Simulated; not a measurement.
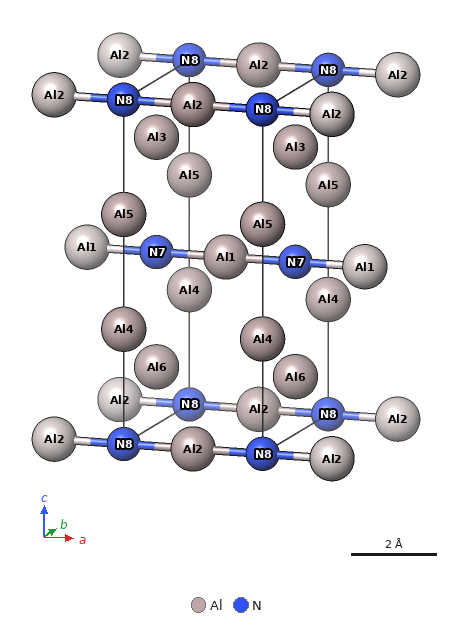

The input geometry (ball-and-stick view of the cell of the calculation, seen slightly off an axis; neighbours outside the cell are drawn fainter; atoms are numbered from 1 in the order of the input).

**Single-point calculation of Al3N**

System: Al3N (8 atoms in the cell).
Method: DFT PBE, scalar-relativistic, plane waves, PAW, no spin polarisation.

The structure was made by swapping elements on the sites of another compound; it need not be a known phase. It belongs to a series of runs on one base structure; here: Li3N type (P6/mmm, No. 191); cell x2. Figures and captions count atoms from 1; the log counts them from 0 in places.

**Input file**
```yaml
crystal:
  lattice:
    - [0.0, 0.0, -3.4607054715]
    - [2.3958133224, -4.1496704, 0.0]
    - [-7.1874399674, -4.1496703999, 0.0]
  atoms:
    - { symbol: Al, position: [0.5, 0.5, 0.5] }
    - { symbol: Al, position: [0.5, 1.0, 1.0] }
    - { symbol: Al, position: [0.0, 0.5, 0.8333333333] }
    - { symbol: Al, position: [0.0, 1.0, 0.3333333333] }
    - { symbol: Al, position: [0.0, 0.0, 0.6666666667] }
    - { symbol: Al, position: [0.0, 0.5, 0.1666666667] }
    - { symbol: "N", position: [0.0, 0.5, 0.5] }
    - { symbol: "N", position: [0.0, 0.0, 0.0] }
basis:
  ecutwfc: 420
kpoints:
  mp_grid: { grid: [8, 6, 4] }
hamiltonian:
  xc: pbe
scf:
  occupations: { method: gaussian, width: 0.1 }
output:
  forces: true
  stress: true
  eigenvalues: true
```

Run on 1 thread of Intel Xeon (Granite Rapids), 192 GiB of memory available, shared host.

Launch command:
```bash
dft run input.yaml --threads 1 --pin off --max-ram 2560MiB --backend cpu --events-out ev --progress --plain --runs-dir out
```

**What the program printed**
```
Engine: dft, x86_64-unknown-linux-gnu
Pseudopotentials: kind: paw
Pseudopotential: Al, paw, valence charge 3, recommended cutoff 420 eV (normal), Al.paw
Pseudopotential: N, paw, valence charge 5, recommended cutoff 420 eV (normal), N.paw
Functional definition: PBE
  parameter kappa = 0.804
  parameter beta = 0.06672455060314922
  exchange = pbe_x(kappa = kappa, mu = beta*pi^2/3)
  correlation = pbe_c(beta = beta)
Crystal: 8 atoms, lattice volume = 137.623 Å³
Basis set: ecut = 420 eV, 2657 PW (Γ), exchange–correlation on 48×72×120 points (8 copies of the dense FFT grid, shifted against one another)
Bands: 22, of which v1, the nominal top of the filled ones, is band 14 counted from 1 (13 counted from 0)
Symmetry: 16 space group operations
Space group: P6/mmm (ITA 191), of the structure as read, at distance tolerance 5.2e-5 Å
k-points: 60 of 192
Non-local potential: Al, projectors of the file, l = 0: 2, l = 1: 2, l = 2: 1
Non-local potential: N, projectors of the file, l = 0: 2, l = 1: 2, l = 2: 1
PAW form: soft (Blöchl's): semilocal exchange-correlation on the pseudo side does not see the compensation charge
PAW one-centre angular grid: Al, 110 points (default); XC on 64 Gauss nodes
PAW one-centre angular grid: N, 110 points (default); XC on 64 Gauss nodes
Initial density: superposition of atomic densities (neutral atoms: chi_scale 0, normalization atom), corrected by the library's trained network
Initial wavefunctions: pseudopotential atomic-orbital guess
Functional: x = pbe(κ = 0.804, μ = 0.2195149727645171), c = pbe(β = 0.06672455060314922)
SCF iter   1: F=—  HF=-3989.308267 eV  |F-HF|=—  |Δ(HF+E_count)|=         —  Δρ=6.24e-3  dr2=4.85e-2  ethr=1.77e-3  ⟨swp⟩=6.9  Hψ=7431  notcnv=0
preconditioner: auto → Kerker (q_TF=auto, 2.092 Å⁻¹)  [metal: Δε(μ)=0.025 eV  Ē_g=7.870 eV  σ=0.100 eV  W_gap=0.14  n_scr=20 (ndim 8)  ℏωp=16.7 eV  f_vac=0.000  D(μ)=3.98/eV (n_scr^D=26)]
SCF iter   2: F=—  HF=-3989.298388 eV  |F-HF|=—  |Δ(HF+E_count)|=   9.88e-3  Δρ=3.51e-3  dr2=1.97e-2  ethr=1.73e-4  ⟨swp⟩=1.0  Hψ=1800  notcnv=0  defer=1
SCF iter   3: F=—  HF=-3989.292755 eV  |F-HF|=—  |Δ(HF+E_count)|=   5.63e-3  Δρ=3.63e-4  dr2=1.72e-4  ethr=7.02e-5  ⟨swp⟩=2.7  Hψ=2068  notcnv=0  defer=1
SCF iter   4: F=—  HF=-3989.292719 eV  |F-HF|=—  |Δ(HF+E_count)|=   3.57e-5  Δρ=1.09e-4  dr2=1.81e-5  ethr=6.13e-7  ⟨swp⟩=2.0  Hψ=1805  notcnv=0  defer=2
SCF iter   5: F=—  HF=-3989.293498 eV  |F-HF|=—  |Δ(HF+E_count)|=   7.78e-4  Δρ=2.17e-5  dr2=5.66e-7  ethr=6.45e-8  ⟨swp⟩=2.5  Hψ=2007  notcnv=0  defer=2
SCF iter   6: F=-3989.293498 eV  HF=-3989.293498 eV  |F-HF|=1.02e-8  |Δ(HF+E_count)|=   3.08e-8  Δρ=3.18e-6  dr2=1.99e-8  ethr=3.57e-10  ⟨swp⟩=8.6  Hψ=5946  notcnv=0
SCF 1 converged in 6 iterations: F = -3989.293498 eV  dr2 = 1.99e-8
  greatest PAW one-centre occupation: 0.822 electrons in one spin orbital (limit 2), on the N atom at site 7 (counted from 0), in its partial waves of l = 0
SCF converged after 6 iterations
Free energy (F): -3989.293498 eV
Harris-Foulkes:  -3989.293498 eV  (|F-HF|=1.02e-8)
Internal energy: -3989.272940 eV  (E = F + TS)
E sigma→0 (E₀):  -3989.283219 eV
Entropy (-TS):   -0.020558 eV (-2.570 meV/atom)
Fermi energy:    6.117050 eV
--- Per-component energies (eV) ---
  E_band       = 13.029130
  E_kinetic    = 387.991241
  E_local      = -664.528006  (includes V_loc(G=0)·N_el)
  E_nonlocal   = 156.424265
  E_hartree    = 255.509647
  E_xc         = -352.567765
  E_vxc        = -318.338021  (∫ρ·V_xc dr)
  E_paw        = -3057.821345  (= ΣΔE_a)
  E_vpaw       = -59.542055  (= ΣTr[D̂ρ^β])
  E_aug_tail   = 0.000176  (compensation charges beyond the density's cutoff)
  E_ewald      = -714.281153
  E_smearing   = -0.020558  (= −TS)
  E_closure    = 0.000000  (closes the sum)
  Σ components = -3989.293498   (vs F -3989.293498, Δ=0.00e0)
--- Forces (eV/Å), atoms counted from 1 ---
  atom   1  Al     0.00000000     0.00000000    -0.00000000
  atom   2  Al     0.00000000     0.00000000    -0.00000000
  atom   3  Al    -0.01211827    -0.00699649    -0.00000000
  atom   4  Al    -0.01211827    -0.00699649    -0.00000000
  atom   5  Al     0.01211827     0.00699649     0.00000000
  atom   6  Al     0.01211827     0.00699649     0.00000000
  atom   7  N      0.00000000     0.00000000     0.00000000
  atom   8  N      0.00000000     0.00000000     0.00000000
  max |Σ_I F_I| component: 1.73e-18 eV/Å
--- Stress (GPa, compression-positive) ---
       -0.826353      -0.319113      -0.000000
       -0.319113      -0.457874       0.000000
       -0.000000       0.000000       1.520126
  P = ⅓ Tr σ = 0.0786 GPa (0.786 kbar)
--- Band table (eV; the first three rows and the last of 60) ---
  k-point 0: bands = ["-9.5665", "-9.4271", "-1.7401", "-0.9277", "0.8007", "0.8937", "0.9592", "1.1999", "1.4505", "1.4575", "4.9624", "4.9677", "5.0949", "5.6711", "6.2902", "7.1746", "7.9762", "10.0576", "10.1370", "10.3569", "10.7822", "10.7869"]
  k-point 1: bands = ["-9.5468", "-9.4482", "-1.6485", "-1.0891", "0.8769", "0.9032", "0.9494", "1.3335", "1.3483", "1.6045", "4.1215", "4.4851", "5.2598", "6.7913", "6.9481", "6.9528", "7.9826", "9.8149", "10.0531", "10.1034", "10.4241", "10.7887"]
  k-point 2: bands = ["-9.4982", "-9.4982", "-1.4000", "-1.4000", "0.9261", "0.9261", "1.0827", "1.0827", "1.6378", "1.6378", "3.8630", "3.8630", "5.9865", "5.9865", "7.7189", "7.7189", "8.6785", "8.6785", "10.0603", "10.0603", "10.1689", "10.1689"]
  k-point 59: bands = ["-8.8344", "-8.8344", "-1.4961", "-1.4961", "-0.0709", "-0.0709", "1.8054", "1.8054", "2.9661", "2.9661", "3.4236", "3.4236", "5.3800", "5.3800", "6.0664", "6.0664", "6.6905", "6.6905", "8.2919", "8.2919", "9.5832", "9.5832"]
```

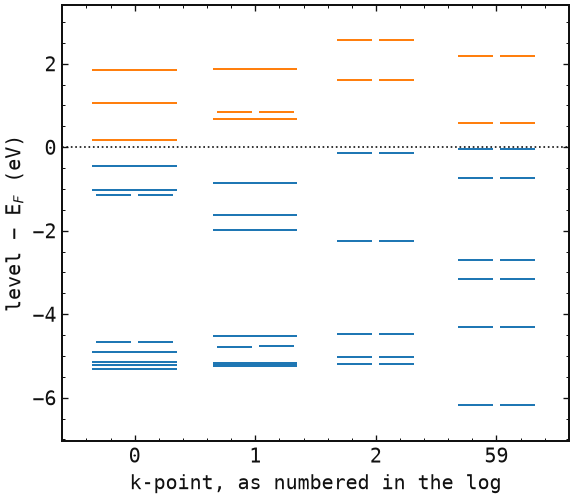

Kohn–Sham levels near the Fermi level (dotted) at the few k-points that the log prints; levels within 0.02 eV of each other stand side by side. The system is metallic on the full mesh.

**Results in brief**

- outcome: converged
- space group (tolerance 0.01 Å): P6/mmm (191)
- electrons treated: 28
- free energy: −3989.2935 eV
- Fermi energy: 6.117 eV
- gap on the k-point mesh: none (metallic)
- pressure: 0.08 GPa
- largest force (length of the vector): 0.014 eV/Å
- wall time: 4.6 s
- peak memory: 0.46 GiB
